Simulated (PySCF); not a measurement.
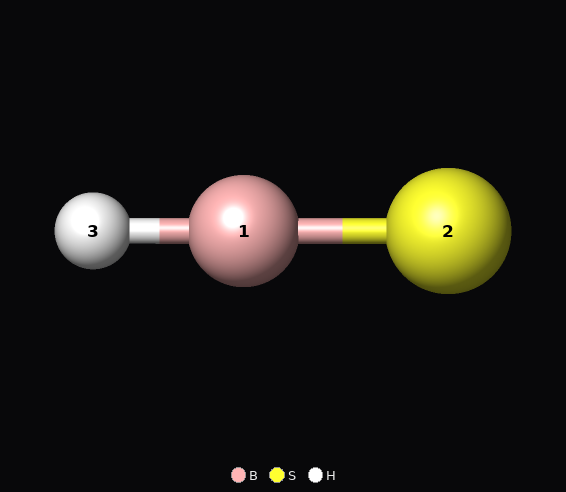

The atoms are numbered. The geometry was computed by an optimisation with PBE0-D4/def2-TZVP. No frequency run is at hand to confirm it as a minimum.

Question: How are the neighbours of atom 1 arranged?

Answer: B1 has 2 neighbours (S2 at 1.60, H3 at 1.17 Å); the arrangement is linear.

Run time: the PBE0-D4/def2-TZVP relaxation behind this (3 atoms in its input) needed 7.6 s on 4 threads of Arm Neoverse V2. The host was shared with other jobs.
